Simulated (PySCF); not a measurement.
# NMR shielding calculation, with input and output: C$_{3}$H$_{7}$ClSi

- system: C$_{3}$H$_{7}$ClSi, SMILES C=C[SiH2]CCl
- method: GIAO CAM-B3LYP/pcSseg-2 NMR shielding, non-relativistic, gas phase (PySCF 2.14.0)

The geometry comes from this level: PBE0-D3(BJ)/def2-SVP. Figures and captions count atoms from 1; the log counts them from 0 in places.

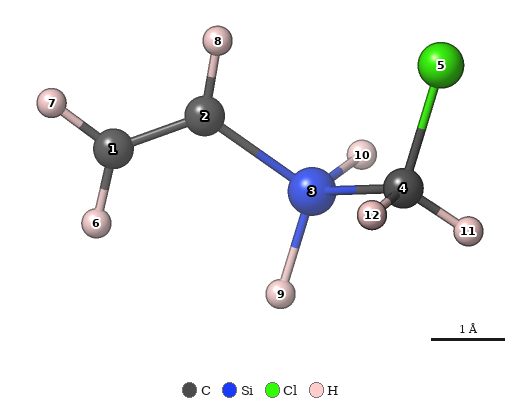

Figure 1. The input geometry (ball-and-stick view, seen at a tilt; atoms are numbered from 1 in the order of the input). Bond lengths as drawn: C–C 1.34 Å, C–Cl 1.80 Å, C–H 1.10 Å, C–Si 1.86 to 1.90 Å and H–Si 1.49 to 1.50 Å.

Input:
```
{"job": {"kind": "nmr", "xc": "CAM-B3LYP", "basis": "pcSseg-2", "pop": false}, "charge": 0, "multiplicity": 1}
C      0.786682     0.310097     2.207819
C      2.029335     0.673283     2.545598
Si     3.373637     1.029769     1.303067
C      4.902808    -0.021699     1.694032
Cl     5.486267     0.384194     3.342339
H      0.481782     0.202860     1.160644
H      0.015281     0.103095     2.958423
H      2.280549     0.761432     3.610684
H      2.884395     0.690024    -0.071298
H      3.795305     2.462665     1.338604
H      5.726818     0.164162     0.989701
H      4.671611    -1.096760     1.677056
```

The first line tells a small driver script what to run in PySCF; the rest is the geometry in Å.

Hardware: 1 CPU thread, shared host.

Run as:
```bash
OMP_NUM_THREADS=1 python <driver script> task.json out
```

Log:
```
coarse grid: 10848 points
cycle   1  E = -868.1957756042  dE =  2.332e-01  |g| = 3.268e-01  |ddm| = 2.345e+00
cycle   2  E = -868.2084065647  dE = -1.263e-02  |g| = 2.731e-01  |ddm| = 5.440e-01
cycle   3  E = -868.2255777101  dE = -1.717e-02  |g| = 4.545e-02  |ddm| = 2.396e-01
cycle   4  E = -868.2260177141  dE = -4.400e-04  |g| = 1.981e-02  |ddm| = 4.174e-02
cycle   5  E = -868.2261073299  dE = -8.962e-05  |g| = 4.677e-03  |ddm| = 1.651e-02
cycle   6  E = -868.2261126863  dE = -5.356e-06  |g| = 1.620e-03  |ddm| = 4.400e-03
final grid: 94904 points
cycle   7  E = -868.2365224042  dE = -3.806e-05  |g| = 3.752e-03  |ddm| = 2.040e-02
cycle   8  E = -868.2365226261  dE = -2.219e-07  |g| = 3.559e-03  |ddm| = 4.205e-03
cycle   9  E = -868.2365256627  dE = -3.037e-06  |g| = 4.597e-04  |ddm| = 2.389e-03
cycle  10  E = -868.2365257001  dE = -3.739e-08  |g| = 2.270e-04  |ddm| = 4.625e-04
cycle  11  E = -868.2365257130  dE = -1.290e-08  |g| = 3.953e-05  |ddm| = 1.724e-04
cycle  12  E = -868.2365257134  dE = -3.417e-10  |g| = 1.136e-05  |ddm| = 5.410e-05
```

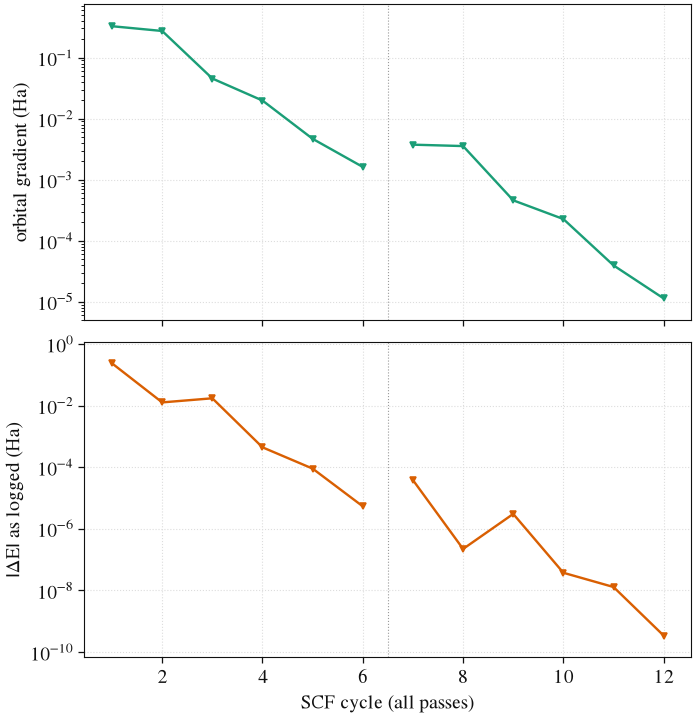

Figure 2. Convergence of the self-consistent field: orbital gradient and size of the energy change against the SCF cycle. The dotted line marks the change from a coarse to the final integration grid. The first 6 cycles use a coarse grid, the final grid takes over at cycle 7, and the field converges after 12 cycles in all.

```
converged SCF energy = -868.2365257134

GIAO shielding tensors (ppm)
atom      isotropic    diamagn.    paramagn.     s11        s22        s33       span
  0 C       31.580     252.710    -221.130   -104.692     40.360    159.071    263.763
  1 C       36.240     256.321    -220.081    -95.586     23.658    180.649    276.234
  2 Si     367.219     878.433    -511.214    330.578    369.038    402.041     71.462
  3 C      150.590     248.591     -98.001    131.618    135.649    184.502     52.885
  4 Cl     909.102    1141.221    -232.119    787.868    844.349   1095.089    307.221
  5 H       24.994      35.246     -10.252     21.169     24.512     29.300      8.131
  6 H       24.855      31.220      -6.365     21.442     24.204     28.920      7.479
  7 H       24.502      28.250      -3.748     20.993     23.471     29.042      8.049
  8 H       26.990      31.122      -4.132     24.059     25.378     31.533      7.475
  9 H       26.910      28.857      -1.947     23.972     25.682     31.078      7.106
 10 H       28.415      27.473       0.942     22.683     27.327     35.237     12.554
 11 H       28.512      30.305      -1.793     23.511     27.063     34.962     11.450
```

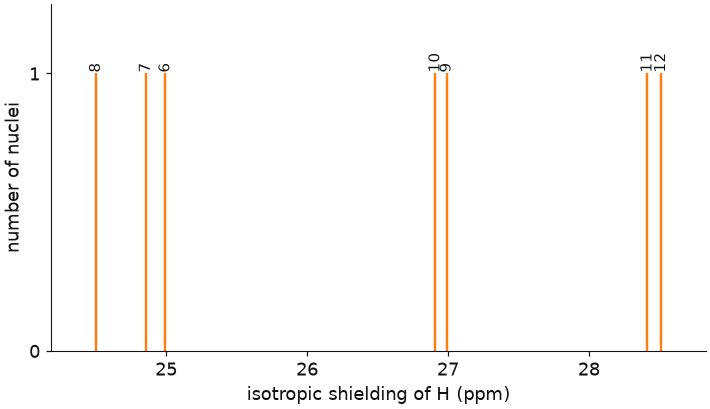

Figure 3. Isotropic shieldings of the hydrogen nuclei in this fixed geometry, labelled by atom number; shielding grows to the right, so chemical shift grows to the left. The least shielded is H8 (24.5 ppm), the most shielded H12 (28.5 ppm).

Summary:

| quantity | value |
| --- | --- |
| outcome | converged |
| total energy | −868.236526 hartree |
| HOMO | −9.25 eV |
| LUMO | 0.40 eV |
| dipole moment | 1.80 D |
| isotropic shielding, C | 31.6 to 150.6 ppm |
| isotropic shielding, Si | 367.2 ppm |
| isotropic shielding, Cl | 909.1 ppm |
| isotropic shielding, H | 24.5 to 28.5 ppm |
| wall time | 52 s |
| peak memory | 1.4 GiB |

Hardware: one thread of Arm Neoverse V2. The machine was shared with other jobs.
